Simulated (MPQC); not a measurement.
**C2H2Cl2F2 (1,1-dichloro-2,2-difluoroethane) at HF/def2-SVP**

Aim: the energy change on altering one bond length of C2H2Cl2F2 (1,1-dichloro-2,2-difluoroethane) at HF/def2-SVP, from 2 runs. 

The results are computed with MPQC 2.3.1.

6 further runs of the same task are left out: 4 that didn't finish, 2 set aside as unsound or not needed. Runs told in other sessions of the task aren't counted.

## 1. The system as given

C2H2Cl2F2: 8 atoms, total charge 0, spin state singlet. As SMILES, `FC(F)C(Cl)Cl`. Geometry: relaxed at PBE0-D4/def2-TZVP. This is one conformer, not always the lowest.

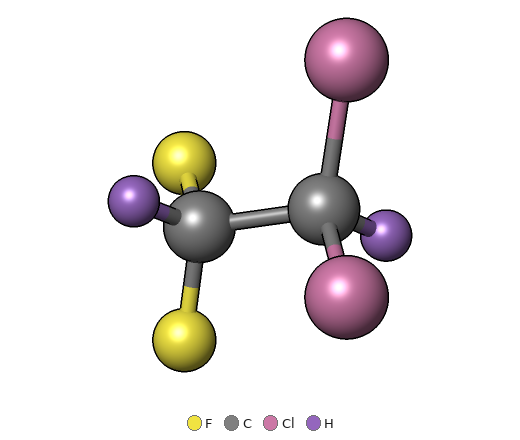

The structure, seen from a chosen angle (fluorine yellow, carbon grey, chlorine pink, hydrogen purple).

## 2. The energy at HF/def2-SVP

File run.in:

```
% C2H2Cl2F2
molecule<Molecule>: (
   symmetry = c1
   unit = angstrom
   { atoms geometry } = {
      F  [ 0.408370    -1.137320     1.314790 ]
      C  [ 0.672870    -0.311460     0.282290 ]
      F  [ 1.286580    -1.040250    -0.671770 ]
      C  [ -0.639670     0.230610    -0.271540 ]
      Cl [ -0.309580     1.248420    -1.669870 ]
      Cl [ -1.486960     1.117430     0.991650 ]
      H  [ 1.340900     0.487530     0.616660 ]
      H  [ -1.272520    -0.594960    -0.592210 ]
   }
)
basis<GaussianBasisSet>: (
   name = "def2-SVP"
   molecule = $:molecule
   basisdir = "."
   puream = yes
)
mpqc: (
   checkpoint = no
   savestate = no
   restart = no
   do_energy = yes
   do_gradient = no
   optimize = no
   mole<CLHF>: (
      molecule = $:molecule
      basis = $:basis
      total_charge = 0
      memory = 1000000000
      print_evals = yes
      print_npa = yes
      maxiter = 120
      value_accuracy = 1e-08
      guess_wavefunction<CLHF>: (
         molecule = $:molecule
         total_charge = 0
         memory = 1000000000
         value_accuracy = 1e-3
         basis<GaussianBasisSet>: (
            name = "STO-3G"
            molecule = $:molecule
         )
      )
   )
)
```

The basis set def2-SVP is read from a file made from the Basis Set Exchange's data (not shown).

Started as:

```bash
$ mpqc -o run.out run.in
```

Output:

```text
MPQC: Massively Parallel Quantum Chemistry
[...]
      CLSCF::init: total charge = 0
[...]
      nbasis = 40
[...]
      iter     1 energy = -1179.5864931519 delta = 3.92506e-01
[...]
  LUMO is    34   A =   0.168576
  total scf energy = -1194.2519234839
Value of the MolecularEnergy: -1194.2519234839
[...]
      symmetry = c1
[...]
```

It took 37 s on 1 thread of Arm Neoverse N1, shared host; peak memory 0.5 GiB.

## 3. The distorted shape, same level

File job.in:

```
% C2H2Cl2F2
molecule<Molecule>: (
  symmetry = c1
  unit = bohr
  { atoms geometry } = {
    F  [ 0.02318505    -4.45723843     5.65548731 ]
    C  [ 0.52301761    -2.89658921     3.70434508 ]
    F  [ 1.68276143    -4.27380271     1.90143298 ]
    C  [ -1.95732352    -1.87222537     2.65775806 ]
    Cl [ -0.58502141     2.35917189    -3.15559696 ]
    Cl [ -3.55846957    -0.19637845     5.04484121 ]
    H  [ 1.78541135    -1.38671694     4.33621281 ]
    H  [ -3.15323670    -3.43232657     2.05177959 ]
  }
)
basis<GaussianBasisSet>: (
  name = "def2-SVP"
  molecule = $:molecule
  basisdir = "."
  puream = yes
)
mpqc: (
  checkpoint = no
  savestate = no
  restart = no
  do_energy = yes
  do_gradient = no
  optimize = no
  mole<CLHF>: (
    molecule = $:molecule
    basis = $:basis
    total_charge = 0
    memory = 1000000000
    print_evals = yes
    print_npa = yes
    maxiter = 120
    value_accuracy = 1e-08
    guess_wavefunction<CLHF>: (
      molecule = $:molecule
      total_charge = 0
      memory = 1000000000
      value_accuracy = 1e-3
      basis<GaussianBasisSet>: (
        name = "STO-3G"
        molecule = $:molecule
      )
    )
  )
)
```

The basis set def2-SVP is read from a file made from the Basis Set Exchange's data (not shown).

Started as:

```bash
$ mpqc job.in > job.out
```

Output:

```text
MPQC: Massively Parallel Quantum Chemistry
[...]
      CLSCF::init: total charge = 0
[...]
      nbasis = 40
[...]
      iter     1 energy = -1177.6933900175 delta = 3.93119e-01
[...]
  LUMO is    34   A =  -0.138976
  total scf energy = -1194.0257427027
Value of the MolecularEnergy: -1194.0257427027
[...]
      symmetry = c1
[...]
```

Wall time 82 s (1 thread of Arm Neoverse N1, shared host); peak memory 0.5 GiB.

## 4. Results

Level: HF/def2-SVP.

| quantity | value |
| --- | --- |
| first shape: total energy | -1194.25192 Eh |
| first shape: HOMO energy | -12.44 eV |
| first shape: LUMO energy | 4.59 eV |
| first shape: HOMO–LUMO gap | 17.03 eV |
| distorted shape: total energy | -1194.02574 Eh |
| distorted shape: HOMO energy | -8.67 eV |
| distorted shape: LUMO energy | -3.78 eV |
| distorted shape: HOMO–LUMO gap | 4.88 eV |
| energy change with the C4–Cl5 bond stretched from 1.761 to 3.874 Å | 6.155 eV |

In words: One bond (distorted shape) is far stretched, which a spin-restricted single reference describes badly; a broken-symmetry solution may lie lower. With the C4–Cl5 bond stretched from 1.761 to 3.874 Å the energy rises by 6.15 eV (594 kJ/mol). The first shape isn't relaxed at this level, so the change isn't measured from a minimum. A restricted reference can't describe the breaking bond well at this length.
